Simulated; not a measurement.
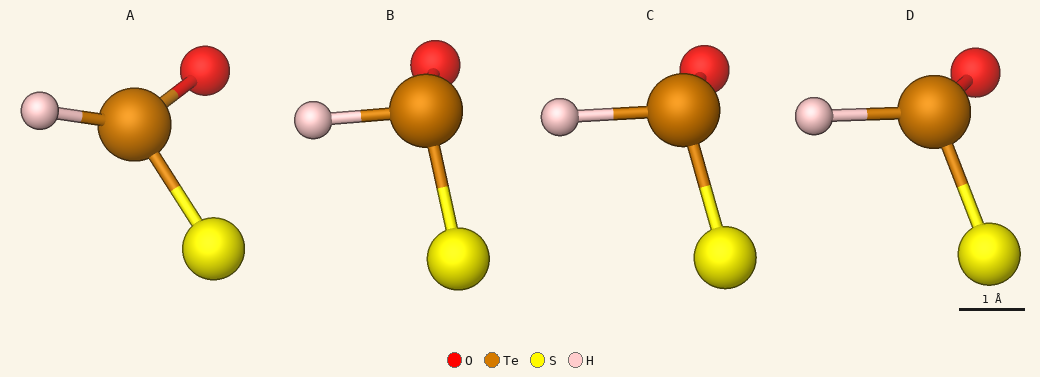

4 geometries from one relaxation of HTeSO (charge −1), in shuffled order. The picture is a ball-and-stick view, seen at a tilt.

Theory: RKS PBE-D4/def2-SVPD. Set-up: force threshold 0.03 eV/Å; at most 250 steps.

Question: Put them in the order of the run, from the start to the converged end.

Answer: A, D, C, B. They are steps 0, 2, 3, 7, at +2.656 eV, +0.652 eV, +0.186 eV relative to the last. Over 7 geometry steps the energy falls by 2.656 eV. The largest force component goes from 5 to 0.011 eV/Å. The atom that moves furthest after the best rigid fit is the Te atom (0.61 Å). Largest moves by element: Te 0.61 Å, H 0.49 Å, O 0.47 Å, S 0.31 Å. Some distances before and after: O–Te 2.033 → 1.902 Å, H–Te 1.690 → 1.765 Å, S–Te 2.313 → 2.366 Å. Among the angles between lasting bonds that change: O–Te–H 139.9° → 98.8°, S–Te–H 120.9° → 97.4°, O–Te–S 98.5° → 113.2°.

Time and hardware: the run behind this (4 atoms in its input) took 16 s of wall time on 2 threads of Arm Neoverse V1. Launch command: `dft run in.yaml --threads 2 --pin off --events-out ev --progress --plain --max-ram 4352MiB`. The host was shared, so the time is rough. The program was a development build.
